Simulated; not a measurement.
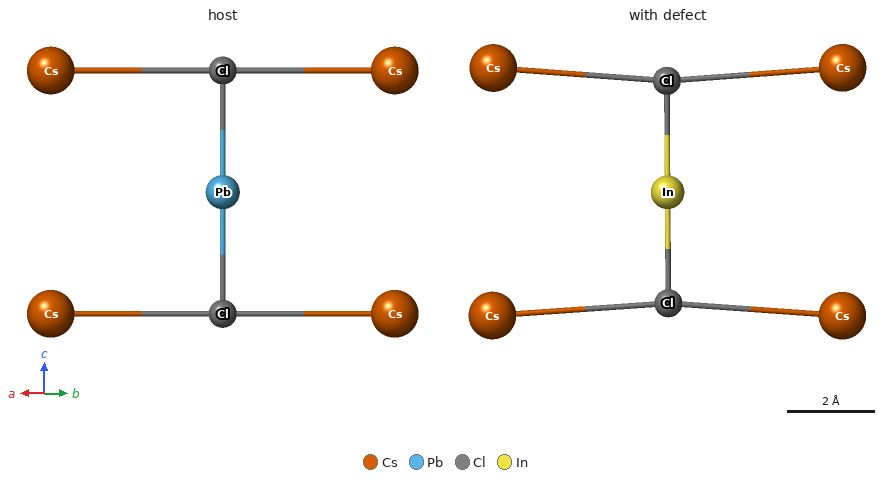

Left: perfect CsPbCl3. Right: the same region with one point defect, after relaxing the atoms in a supercell of 40 sites. The picture is a ball-and-stick view of the atoms within 5.4 Å of one point, in a slice 3.4 Å thick across the line of sight, seen along [110].

Method: DFT, PBEsol, PAW, plane waves. (plane-wave cutoff 420 eV; k-point mesh 1 × 1 × 1; mesh shifted by (0.25, 0.25, 0.25); no spin polarisation) Fermi-Dirac smearing of 0.01 eV. A uniform background neutralises the charged cell. The axes drawn are those of the host's conventional cell.

> Which defect is it?

A lead atom is replaced by indium.

The charge state of the cell is +1.

> How does the lattice respond?

In the host the Pb atom has 6 Cl at 2.81 Å; the In atom ends with 6 Cl at 2.56 to 2.57 Å. Of the host's atoms, a chlorine atom moves furthest from its site, by 0.25 Å.

Limits of the set-up: the cell is charged, on a uniform background, and energies carry no finite-size correction.

Run time: the PBEsol relaxation behind this (40 atoms in its input) took 23 s (wall time) on one NVIDIA H100 GPU, with 2 threads of AMD EPYC 7R13. The machine was shared, so the time is rough. The program was a development build.
